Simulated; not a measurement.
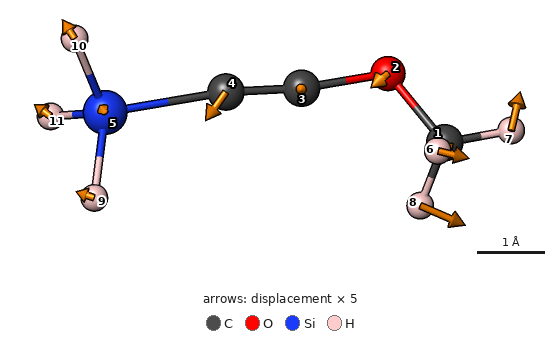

This is a relaxation of C3H6OSi (coarse preliminary run). The starting structure is drawn; orange arrows show the displacements, magnified 5 times. The two geometries are superimposed by the best rigid fit.

A ball-and-stick model, seen at a tilt.

The start comes from a force field.

Method: RKS PBE-D4/def2-SVP. Settings: force threshold 0.03 eV/Å; at most 200 steps.

Question: Which element moves most?

Answer: Hydrogen: up to 0.15 Å, against 0.11 Å for carbon.

Question: What happened in the run?

Answer: The largest move after the best rigid fit is that of H8, 0.15 Å. Largest moves by element: H 0.15 Å, C 0.11 Å, O 0.08 Å, Si 0.04 Å. Near-neighbour distances that change, for instance: C3–C4 1.172 → 1.235 Å, C1–H7 1.045 → 1.104 Å, C4–Si5 1.879 → 1.821 Å, Si5–H11 1.448 → 1.505 Å. Among the angles between lasting bonds that change: C3–C4–Si5 173.1° → 179.6°, O2–C1–H7 111.6° → 106.2°, O2–C3–C4 173.3° → 178.2°. The energy falls by 11.3 kcal/mol in 6 accepted moves (7 points after the start). The largest force component goes from 7.1 to 0.0036 eV/Å. The line search rejected the trial step at point 5 of the run, counted from 0. The run took roughly 30 core-seconds on a shared host.

Hardware used: 4 threads of Arm Neoverse V2. The machine was shared, and the program was a development build.
